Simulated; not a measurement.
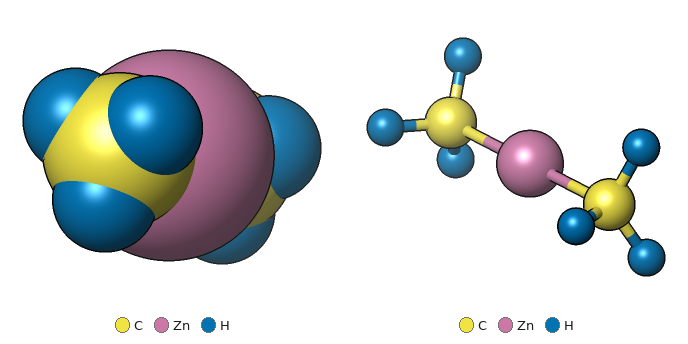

Source: calculation with the program.

Both panels show the same species.

Geometry: moved along internal coordinates away from the minimum.

Describe the molecule.

The molecule is C₂H₆Zn. SMILES: `[CH3][Zn][CH3]`. Coordination: 2 C tetrahedral; 1 Zn linear.

Timing: the run behind this (9 atoms in its input) took 0.5 s (wall time) on 8 threads (processor not recorded). The program was a development build.
